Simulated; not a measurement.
# InP/GaAs: short-period superlattices

Wanted: band edges and complex bands along the stacking of InP/GaAs. The crystals are InP zinc blende(111) and GaAs zinc blende(111), on a common net of side 4.14 Å (-1.8 % and +1.8 % against typed lattice constants near PBE's). Layer spacings come from each crystal relaxed along the normal on that net, and the joins take the mean spacing. The stacks are then relaxed. The first steps treat the bulk crystals alone. r2SCAN has lattice constants of its own, so the true strain differs.

Calculated with an electronic-structure code; r2SCAN DFT, plane waves, PAW files, in the first sound run; inputs show where later runs differ.

### 1. The structure

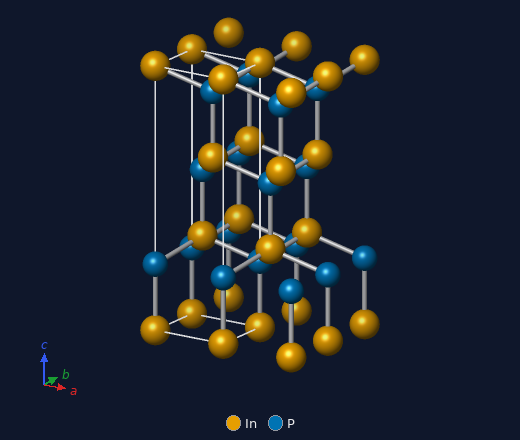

The cell as given, slightly off an axis (indium orange, phosphorus blue). 2×2×1 cells are drawn. Bonds to atoms that aren't drawn are left out. Some periodic images of atoms are drawn too.

### 2. Relaxing along the normal, strain -0.0176, crystal InP zinc blende(111)

The crystal is held to the common net and relaxed along the normal.

Input file input.yaml:

```yaml
crystal:
  lattice:
    - [4.14, 0.0, 0.0]
    - [-2.07, 3.5853451717, 0.0]
    - [0.0, 0.0, 10.4505175077]
  atoms:
    - { symbol: In, position: [0.0, 0.0, 0.0] }
    - { symbol: P, position: [0.0, 0.0, 0.25] }
    - { symbol: In, position: [0.3333333333, 0.6666666667, 0.3333333333] }
    - { symbol: P, position: [0.3333333333, 0.6666666667, 0.5833333333] }
    - { symbol: In, position: [0.6666666667, 0.3333333333, 0.6666666667] }
    - { symbol: P, position: [0.6666666667, 0.3333333333, 0.9166666667] }
kpoints:
  mp_grid: { grid: [6, 6, 4] }
scf:
  occupations: { method: fixed }
  max_iter: 120
hamiltonian:
  xc: r2scan
output: {}
relax:
  f_tol: 0.01
  max_steps: 40
  cell: { fix: [a, b, angles] }
```

On the command line:

```
$ dft run input.yaml --threads 4 --pin off --max-ram 8192MiB --backend cpu --events-out ev --progress --plain --runs-dir out
```

Numbers of over 12 decimals in the logs are rounded to 6 here.

The log of the run:

```text
Engine: dft, aarch64-unknown-linux-gnu
Pseudopotentials: kind: paw
Pseudopotential: In, paw, valence charge 13, recommended cutoff 500 eV (meta_gga), In.paw
Pseudopotential: P, paw, valence charge 5, recommended cutoff 500 eV (meta_gga), P.paw
Functional definition: r2SCAN
  parameter k0 = 0.174
  parameter k1 = 0.065
  parameter a1 = 4.9479
  exchange = r2scan_x(k0 = k0, k1 = k1, a1 = a1)
  correlation = r2scan_c
Crystal: 6 atoms, lattice volume = 155.120 Å³
Basis set: ecut = 500 eV, 3921 PW (Γ), exchange–correlation on 128×128×320 points (64 copies of the dense FFT grid, shifted against one another)
Bands: 33, of which v1, the nominal top of the filled ones, is band 27 counted from 1 (26 counted from 0)
Symmetry: 18 space group operations
Space group: R3m (ITA 160), of the structure as read, at distance tolerance 5.4e-5 Å
k-points: 24 of 144 (time reversal used)
Non-local potential: In, projectors of the file, l = 0: 2, l = 1: 2, l = 2: 2, l = 3: 2
Non-local potential: P, projectors of the file, l = 0: 2, l = 1: 2, l = 2: 2
PAW form: soft (Blöchl's): semilocal exchange-correlation on the pseudo side does not see the compensation charge
PAW frozen core: In, regenerated for the run's functional (the file was generated under x = pbe(κ = 0.804, μ = 0.219515), c = pbe(β = 0.066725))
PAW frozen core: P, regenerated for the run's functional (the file was generated under x = pbe(κ = 0.804, μ = 0.219515), c = pbe(β = 0.066725))
PAW one-centre angular grid: In, 590 points (default); XC on 289 of its mesh's 2783 points in the sphere
PAW one-centre angular grid: P, 302 points (default); XC on 160 Gauss nodes
Initial density: superposition of atomic densities (neutral atoms: chi_scale 0, normalization atom), corrected by the library's trained network
Initial wavefunctions: pseudopotential atomic-orbital guess
Functional: x = r2scan, c = r2scan; τ floored in thin density (d = 2e-4 eV/Å³)
SCF iter   1: F=—  HF=-19115.140439 eV  |F-HF|=—  |Δ(HF+E_count)|=         —  Δρ=6.56e-3  dr2=5.11e-2  dr2_τ=3.10e-2  ethr=1.77e-3  ⟨swp⟩=5.3  Hψ=3277  notcnv=0  defer=77
preconditioner: auto → Resta (q_TF=auto, 2.288 Å⁻¹)  ε∞=3.5  [insulator: Δε(μ)=0.901 eV  Ē_g=13.963 eV  n_scr=36 (ndim 8)  ℏωp=21.9 eV  f_vac=0.024  ε∞_Penn≈3.5]
SCF iter   2: F=—  HF=-19115.162001 eV  |F-HF|=—  |Δ(HF+E_count)|=   2.16e-2  Δρ=2.54e-3  dr2=6.46e-3  dr2_τ=2.74e-4  ethr=9.46e-5  ⟨swp⟩=3.3  Hψ=1755  notcnv=0  defer=91
SCF iter   3: F=—  HF=-19115.162409 eV  |F-HF|=—  |Δ(HF+E_count)|=   4.09e-4  Δρ=8.49e-4  dr2=9.58e-4  dr2_τ=2.51e-5  ethr=1.20e-5  ⟨swp⟩=3.2  Hψ=1402  notcnv=0  defer=65
automatic band count: iteration 3 solves 32 bands in place of 33: the levels show a gap, and the empty bands left out lie too high to hold charge; the band table lists the bands solved (type scf.n_extra_bands for more)
SCF iter   4: F=—  HF=-19115.162627 eV  |F-HF|=—  |Δ(HF+E_count)|=   2.18e-4  Δρ=9.01e-5  dr2=1.99e-5  dr2_τ=3.96e-7  ethr=1.77e-6  ⟨swp⟩=2.8  Hψ=1200  notcnv=0  defer=65
SCF iter   5: F=—  HF=-19115.162696 eV  |F-HF|=—  |Δ(HF+E_count)|=   6.92e-5  Δρ=2.32e-5  dr2=7.72e-7  dr2_τ=5.39e-8  ethr=3.69e-8  ⟨swp⟩=2.1  Hψ=1375  notcnv=0  defer=61
SCF iter   6: F=-19115.162696 eV  HF=-19115.162696 eV  |F-HF|=2.70e-8  |Δ(HF+E_count)|=   4.02e-8  Δρ=6.34e-6  dr2=6.81e-8  dr2_τ=4.63e-9  ethr=1.85e-10  ⟨swp⟩=5.6  Hψ=3055  notcnv=0
SCF 1 converged in 6 iterations: F = -19115.162696 eV  dr2 = 6.81e-8
  greatest PAW one-centre occupation: 0.981 electrons in one spin orbital (limit 2), on the In atom at site 4 (counted from 0), in its partial waves of l = 2
relax step   1: F+E_penalty+E_count = -19115.16269648 eV  Δ(F+E_penalty+E_count) = +0.000e0 eV  max|allowed force component| = 2.336e-1 eV/Å  Δτ_max = 0.0000 Å  P = -0.137 GPa  Ω = 155.120 Å³  fix = [a, b, alpha, beta, gamma]  reactions: a +1.198, b +1.198 GPa  (6 SCF iters, dr2 threshold 1.00e-7 eV, accepted)
Crystal: 6 atoms, lattice volume = 151.508 Å³
Basis set: ecut = 500 eV, 3811 PW (Γ), exchange–correlation on 128×128×320 points (64 copies of the dense FFT grid, shifted against one another)
Initial density: handed on by an earlier stage of this run
Initial wavefunctions: those handed on with the density
iter 1 solved again at ethr=7.41e-6 eV; its pass at ethr=3.10e-3 eV (dr2=4.00e-3 eV) is discarded
SCF iter   1: F=—  HF=-19115.148539 eV  |F-HF|=—  |Δ(HF+E_count)|=         —  Δρ=1.42e-3  dr2=4.41e-3  dr2_τ=1.88e-2  ethr=7.41e-6  ⟨swp⟩=3.3  Hψ=4215  notcnv=0  defer=43
automatic band count: iteration 1 solves 31 bands in place of 33: the levels show a gap, and the empty bands left out lie too high to hold charge; the band table lists the bands solved (type scf.n_extra_bands for more)
preconditioner: auto → Resta (q_TF=auto, 2.297 Å⁻¹)  ε∞=3.7  [insulator: Δε(μ)=1.089 eV  Ē_g=13.475 eV  n_scr=36 (ndim 8)  ℏωp=22.2 eV  f_vac=0.010  ε∞_Penn≈3.7]
SCF iter   2: F=—  HF=-19115.188333 eV  |F-HF|=—  |Δ(HF+E_count)|=   3.98e-2  Δρ=9.40e-4  dr2=1.97e-3  dr2_τ=3.53e-5  ethr=7.41e-6  ⟨swp⟩=4.1  Hψ=1565  notcnv=0  defer=42
SCF iter   3: F=—  HF=-19115.188021 eV  |F-HF|=—  |Δ(HF+E_count)|=   3.11e-4  Δρ=2.79e-4  dr2=1.24e-4  dr2_τ=1.21e-5  ethr=3.65e-6  ⟨swp⟩=2.0  Hψ=1077  notcnv=0  defer=42
SCF iter   4: F=—  HF=-19115.188114 eV  |F-HF|=—  |Δ(HF+E_count)|=   9.23e-5  Δρ=9.90e-5  dr2=1.62e-5  dr2_τ=5.82e-7  ethr=2.30e-7  ⟨swp⟩=3.0  Hψ=1448  notcnv=0  defer=42
SCF iter   5: F=—  HF=-19115.188118 eV  |F-HF|=—  |Δ(HF+E_count)|=   4.51e-6  Δρ=4.05e-5  dr2=3.99e-6  dr2_τ=7.09e-8  ethr=2.99e-8  ⟨swp⟩=2.8  Hψ=1420  notcnv=0  defer=42
SCF iter   6: F=-19115.188118 eV  HF=-19115.188118 eV  |F-HF|=7.88e-8  |Δ(HF+E_count)|=   3.29e-7  Δρ=1.80e-5  dr2=5.20e-7  dr2_τ=6.95e-9  ethr=1.11e-9  ⟨swp⟩=3.8  Hψ=3315  notcnv=0
SCF 2 converged in 6 iterations: F = -19115.188118 eV  dr2 = 5.20e-7
relax step   2: F+E_penalty+E_count = -19115.18811790 eV  Δ(F+E_penalty+E_count) = -2.542e-2 eV  max|allowed force component| = 4.166e-2 eV/Å  Δτ_max = 0.0065 Å  P = +1.435 GPa  Ω = 151.508 Å³  energy of the carried Pulay correction = +3.364e-4 eV  fix = [a, b, alpha, beta, gamma]  reactions: a +1.581, b +1.581 GPa  (6 SCF iters, dr2 threshold 6.00e-7 eV, accepted)
Crystal: 6 atoms, lattice volume = 152.722 Å³
Basis set: ecut = 500 eV, 3859 PW (Γ), exchange–correlation on 128×128×320 points (64 copies of the dense FFT grid, shifted against one another)
iter 1 solved again at ethr=7.27e-7 eV; its pass at ethr=3.10e-3 eV (dr2=3.93e-4 eV) is discarded
SCF iter   1: F=—  HF=-19115.187095 eV  |F-HF|=—  |Δ(HF+E_count)|=         —  Δρ=4.33e-4  dr2=3.88e-4  dr2_τ=1.86e-3  ethr=7.27e-7  ⟨swp⟩=3.1  Hψ=4154  notcnv=0  defer=43
automatic band count: iteration 1 solves 31 bands in place of 33: the levels show a gap, and the empty bands left out lie too high to hold charge; the band table lists the bands solved (type scf.n_extra_bands for more)
preconditioner: auto → Resta (q_TF=auto, 2.294 Å⁻¹)  ε∞=3.7  [insulator: Δε(μ)=1.070 eV  Ē_g=13.445 eV  n_scr=36 (ndim 8)  ℏωp=22.1 eV  f_vac=0.015  ε∞_Penn≈3.7]
SCF iter   2: F=—  HF=-19115.191716 eV  |F-HF|=—  |Δ(HF+E_count)|=   4.62e-3  Δρ=3.38e-4  dr2=2.60e-4  dr2_τ=1.77e-6  ethr=7.18e-7  ⟨swp⟩=3.0  Hψ=1498  notcnv=0  defer=42
SCF iter   3: F=—  HF=-19115.191672 eV  |F-HF|=—  |Δ(HF+E_count)|=   4.38e-5  Δρ=1.16e-4  dr2=2.34e-5  dr2_τ=1.18e-6  ethr=4.81e-7  ⟨swp⟩=2.0  Hψ=1003  notcnv=0  defer=42
SCF iter   4: F=—  HF=-19115.191676 eV  |F-HF|=—  |Δ(HF+E_count)|=   3.63e-6  Δρ=2.93e-5  dr2=1.33e-6  dr2_τ=3.33e-8  ethr=4.33e-8  ⟨swp⟩=2.3  Hψ=1245  notcnv=0  defer=42
SCF iter   5: F=-19115.191676 eV  HF=-19115.191676 eV  |F-HF|=1.92e-7  |Δ(HF+E_count)|=   5.70e-7  Δρ=1.31e-5  dr2=4.42e-7  dr2_τ=9.08e-9  ethr=1.11e-9  ⟨swp⟩=5.0  Hψ=2996  notcnv=0
SCF 3 converged in 5 iterations: F = -19115.191676 eV  dr2 = 4.42e-7
relax step   3: F+E_penalty+E_count = -19115.19167602 eV  Δ(F+E_penalty+E_count) = -3.558e-3 eV  max|allowed force component| = 6.361e-3 eV/Å  Δτ_max = 0.0016 Å  P = +0.849 GPa  Ω = 152.722 Å³  energy of the carried Pulay correction = +2.225e-4 eV  fix = [a, b, alpha, beta, gamma]  reactions: a +1.333, b +1.333 GPa  (5 SCF iters, dr2 threshold 6.00e-7 eV, accepted)
[...]
relax step   4: F+E_penalty+E_count = -19115.19172735 eV  Δ(F+E_penalty+E_count) = -5.134e-5 eV  max|allowed force component| = 4.628e-4 eV/Å  Δτ_max = 0.0000 Å  P = +0.900 GPa  Ω = 152.614 Å³  energy of the carried Pulay correction = +2.326e-4 eV  fix = [a, b, alpha, beta, gamma]  reactions: a +1.351, b +1.351 GPa  (4 SCF iters, dr2 threshold 3.55e-8 eV, accepted)
Basis set: ecut = 500 eV, 3859 PW (Γ), exchange–correlation on 128×128×300 points (64 copies of the dense FFT grid, shifted against one another)
Initial wavefunctions: pseudopotential atomic-orbital guess (no wavefunctions were taken with the density)
iter 1 solved again at ethr=5.55e-8 eV; its pass at ethr=3.10e-3 eV (dr2=3.00e-5 eV) is discarded
SCF iter   1: F=—  HF=-19115.191486 eV  |F-HF|=—  |Δ(HF+E_count)|=         —  Δρ=1.27e-5  dr2=3.53e-8  dr2_τ=1.79e-7  ethr=5.55e-8  ⟨swp⟩=4.6  Hψ=5707  notcnv=0  defer=93
preconditioner: auto → Resta (q_TF=auto, 2.295 Å⁻¹)  ε∞=3.5  [insulator: Δε(μ)=1.065 eV  Ē_g=13.946 eV  n_scr=36 (ndim 8)  ℏωp=22.1 eV  f_vac=0.014  ε∞_Penn≈3.5]
SCF iter   2: F=—  HF=-19115.191516 eV  |F-HF|=—  |Δ(HF+E_count)|=   3.00e-5  Δρ=6.69e-6  dr2=1.20e-8  dr2_τ=6.73e-9  ethr=6.55e-11  ⟨swp⟩=3.0  Hψ=1619  notcnv=0  defer=86
SCF iter   3: F=—  HF=-19115.191516 eV  |F-HF|=—  |Δ(HF+E_count)|=   6.31e-8  Δρ=5.79e-7  dr2=2.96e-10  dr2_τ=1.26e-10  ethr=2.23e-11  ⟨swp⟩=2.7  Hψ=1402  notcnv=0  defer=86
SCF iter   4: F=-19115.191516 eV  HF=-19115.191516 eV  |F-HF|=2.18e-11  |Δ(HF+E_count)|=  4.80e-10  Δρ=1.63e-7  dr2=3.54e-11  dr2_τ=3.97e-12  ethr=1.00e-12  ⟨swp⟩=5.3  Hψ=3090  notcnv=0
SCF 5 converged in 4 iterations: F = -19115.191516 eV  dr2 = 3.54e-11
relax step   5: F+E_penalty+E_count = -19115.19151603 eV  Δ(F+E_penalty+E_count) = +2.113e-4 eV  max|allowed force component| = 4.639e-4 eV/Å  Δτ_max = 0.0000 Å  P = +0.898 GPa  Ω = 152.614 Å³  fix = [a, b, alpha, beta, gamma]  reactions: a +1.351, b +1.351 GPa  stress off target by 6.02e-3 GPa on what of the cell is left free  SCF on the basis re-selected at this cell (its energy is not comparable with the rows above)  (4 SCF iters)
basis re-selected at this cell: Δ(F+E_penalty+E_count) = +2.113e-4 eV, ΔP = -0.001 GPa vs the last step (what re-selecting the basis moved, of the pressure what is left beyond the Pulay correction that the steps carried, after the strain that the cell walked since its last selection, with what the two solves' SCF thresholds leave and, on support functions, any second-order correction that the steps lacked; it is no measure of the basis error at this ecutwfc). The dense FFT grid was sized anew with the basis: this SCF ran on 32×32×75 points, the steps before it on 32×32×80, so part of this shift can come from that change (see relax.cell in the input reference). [rest of the remark cut]
SCF converged after 4 iterations
Free energy (F): -19115.191516 eV
Harris-Foulkes:  -19115.191516 eV  (|F-HF|=2.18e-11)
Internal energy: -19115.191516 eV  (E = F + TS)
E sigma→0 (E₀):  -19115.191516 eV
Fermi energy:    6.716933 eV
--- Per-component energies (eV) ---
  E_band       = -190.893726
  E_kinetic    = 939.303554
  E_local      = -4218.387706  (includes V_loc(G=0)·N_el)
  E_nonlocal   = 1204.689260
  E_hartree    = 1666.840339
  E_xc         = -776.859793
  E_vxc        = -513.507956  (∫ρ·V_xc dr)
  E_paw        = -14284.208781  (= ΣΔE_a)
  E_vpaw       = -967.324117  (= ΣTr[D̂ρ^β])
  E_aug_tail   = 0.000025  (compensation charges beyond the density's cutoff)
  E_vtau       = 30.652703  (kinetic-family band-sum trace: ∫τ·v_τ [+ j·A + Jᵃ·Aᵃ] dr)
  E_ewald      = -3649.192525
  E_core_change = 2.624111  (= ΣΔE_core)
  E_smearing   = -0.000000  (= −TS)
  E_closure    = 0.000000  (closes the sum)
  Σ components = -19115.191516   (vs F -19115.191516, Δ=0.00e0)
--- Forces (eV/Å), atoms counted from 1 ---
  atom   1  In     0.00000000    -0.00000000     0.00046482
  atom   2  P      0.00000000     0.00000000    -0.00046308
  atom   3  In     0.00000000    -0.00000000     0.00046482
  atom   4  P      0.00000000     0.00000000    -0.00046308
  atom   5  In     0.00000000    -0.00000000     0.00046482
  atom   6  P      0.00000000     0.00000000    -0.00046308
  max |Σ_I F_I| component: 5.23e-6 eV/Å
--- Stress (GPa, compression-positive) ---
        1.350534       0.000000      -0.000000
       -0.000000       1.350534       0.000000
       -0.000000       0.000000      -0.006024
  P = ⅓ Tr σ = 0.8983 GPa (8.983 kbar)
--- Relaxed structure (4 steps of the walk, 4 accepted, 1 SCFs on fresh bases) ---
  F+E_penalty+E_count = -19115.19151603 eV   max|allowed force component| = 4.639e-4 eV/Å   (the final SCF, on the basis selected at the relaxed cell)
  cell:  # Å, volume = 152.6142 Å³
    - [4.140000, 0, 0]
    - [-2.070000, 3.585345, 0]
    - [0, 0, 10.281672]
  atoms:
    - { symbol: In, position: [2.167504077078879e-19, 0, 0.000773414] }
    - { symbol: P, position: [-2.1675040770788794e-19, 0, 0.249227] }
    - { symbol: In, position: [0.333333, 0.666667, 0.334107] }
    - { symbol: P, position: [0.333333, 0.666667, 0.582560] }
    - { symbol: In, position: [0.666667, 0.333333, 0.667440] }
    - { symbol: P, position: [0.666667, 0.333333, 0.915893] }
```

Elapsed: 25 s, on 4 threads of Arm Neoverse V1, shared host; peak memory 0.74 GiB; 97 s of CPU time.

The steps of the relaxation:

```csv
step,energy less that of the first step (eV),largest force component (eV/Å),pressure (GPa),volume (Å³)
1,0.0000,0.2336,-0.14,155.12
2,-0.0254,0.0417,1.44,151.51
3,-0.0290,0.0064,0.85,152.72
4,-0.0290,0.0005,0.90,152.61
5*,-0.0288,0.0005,0.90,152.61
```

Relaxation steps marked * repeat the geometry before them on a plane-wave basis chosen anew for their cell, so energy and pressure can jump there.

Forces are held to the 18 operations that the run works with; a distortion that breaks them can't arise in this run.

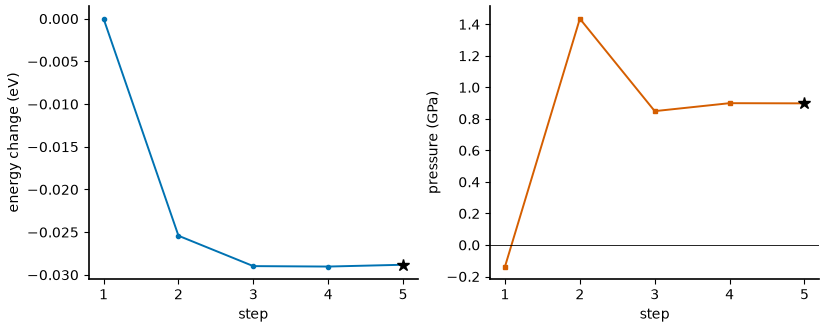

Energy and pressure along the relaxation. Stars mark steps on a basis chosen anew.

```csv
"conventional cell, symmetrised",before,after,change
a (Å),4.140,4.140,+0.0 %
b (Å),4.140,4.140,+0.0 %
c (Å),10.451,10.282,-1.6 %
volume (Å³/atom),25.85,25.44,-1.6 %
```

The relaxed structure:

```xyz
6
Lattice="4.1400 0.0000 0.0000 -2.0700 3.5853 0.0000 0.0000 0.0000 10.2817" Properties=species:S:1:pos:R:3 pbc="T T T"
In    0.0000    0.0000    0.0080
P     0.0000    0.0000    2.5625
In    0.0000    2.3902    3.4352
P     0.0000    2.3902    5.9897
In    2.0700    1.1951    6.8624
P     2.0700    1.1951    9.4169
```

Numbers from this step:

```yaml
free_energy: -19115.1915 eV
fermi_energy: 6.717 eV
pressure: 0.8983 GPa
```

The relaxation ends with a largest force component of 4.6e-4 eV/Å.

### 3. Band edges, strain -0.0176, crystal InP zinc blende(111)

The band edges of this cell are searched, off the mesh as well.

Input file input.yaml:

```yaml
crystal:
  lattice:
    - [4.14, 0.0, 0.0]
    - [-2.07, 3.5853451717, 0.0]
    - [0.0, 0.0, 10.281671721]
  atoms:
    - { symbol: In, position: [0.0, 0.0, 0.0007734144] }
    - { symbol: P, position: [0.0, 0.0, 0.2492265856] }
    - { symbol: In, position: [0.3333333333, 0.6666666667, 0.3341067477] }
    - { symbol: P, position: [0.3333333333, 0.6666666667, 0.582559919] }
    - { symbol: In, position: [0.6666666667, 0.3333333333, 0.667440081] }
    - { symbol: P, position: [0.6666666667, 0.3333333333, 0.9158932523] }
kpoints:
  mp_grid: { grid: [8, 8, 4] }
  band_path: { path: [VBM, CBM], npoints: 24 }
scf:
  occupations: { method: fixed }
  max_iter: 120
hamiltonian:
  xc: r2scan
output:
  eigenvalues: true
checkpoint:
  write: InP.run
  compress: false
  write_wavefunctions: false
```

The log of the run:

```text
[...]
Crystal: 6 atoms, lattice volume = 152.614 Å³
Basis set: ecut = 500 eV, 3859 PW (Γ), exchange–correlation on 128×128×300 points (64 copies of the dense FFT grid, shifted against one another)
Bands: 33, of which v1, the nominal top of the filled ones, is band 27 counted from 1 (26 counted from 0)
Symmetry: 18 space group operations
[...]
k-points: 35 of 256 (time reversal used)
[...]
SCF iter   1: F=—  HF=-19115.182219 eV  |F-HF|=—  |Δ(HF+E_count)|=         —  Δρ=6.62e-3  dr2=5.25e-2  dr2_τ=3.26e-2  ethr=1.77e-3  ⟨swp⟩=5.4  Hψ=4824  notcnv=0  defer=102
[...]
SCF iter   6: F=-19115.205278 eV  HF=-19115.205278 eV  |F-HF|=2.48e-8  |Δ(HF+E_count)|=   8.69e-9  Δρ=6.61e-6  dr2=7.07e-8  dr2_τ=4.94e-9  ethr=1.85e-10  ⟨swp⟩=11.9  Hψ=5354  notcnv=0
SCF 1 converged in 6 iterations: F = -19115.205278 eV  dr2 = 7.07e-8
[...]
NSCF: frozen V_eff on 34 k-points
[...]
SCF converged after 6 iterations
Free energy (F): -19115.205278 eV
[...]
Internal energy: -19115.205278 eV  (E = F + TS)
E sigma→0 (E₀):  -19115.205278 eV
Fermi energy:    6.714430 eV
[...]
--- Band table (eV; the first three rows and the last of 35) ---
  k-point 0: bands = [... 23 lower, 5.9440, 6.6186, 6.7144, 6.7144, 7.7801, 8.7895, 8.7895, 11.0163, ... 2 higher]
  k-point 1: bands = [... 23 lower, 6.1640, 6.1640, 6.6284, 6.6284, 8.4053, 8.6791, 8.9195, 11.0604, ... 2 higher]
  k-point 2: bands = [... 23 lower, 6.4156, 6.4156, 6.4156, 6.4156, 8.6387, 8.8978, 8.8978, 11.4630, ... 2 higher]
  k-point 34: bands = [... 23 lower, 3.9524, 4.3349, 4.3349, 4.9892, 10.1130, 10.5563, 10.5563, 11.1057, ... 2 higher]
```

Wall time 26 s (4 threads); peak memory 0.74 GiB; 1.7 min of CPU time.

Numbers from this step:

```
free energy         : -19115.2053 eV
Fermi energy        : 6.714 eV
gap on the k-mesh   : 1.066 eV
gap on path         : 1.066 eV, by band count; negative where bands overlap
edge places on path : 0, 0 1/A along the path
```

Levels at VBM (eV): -4.71, -4.71, -0.77, -0.77, -0.77, -0.77, -0.10, 0.00, 0.00, 1.07, 2.08, 2.08, 4.30, 4.45, 4.45.

The searched edges give 1.07 eV, as on the mesh.

[end of part 1 of 5]

[Logs are printed without paths, hosts, clocks, repeated set-up lines and the standing remarks that a program may print on its own settings, such as how far it seeks lower states.]

[Hosts, paths, dates, database ids (printed as entryN), source tags and the programs' standing remarks are cut or masked in the printed files.]
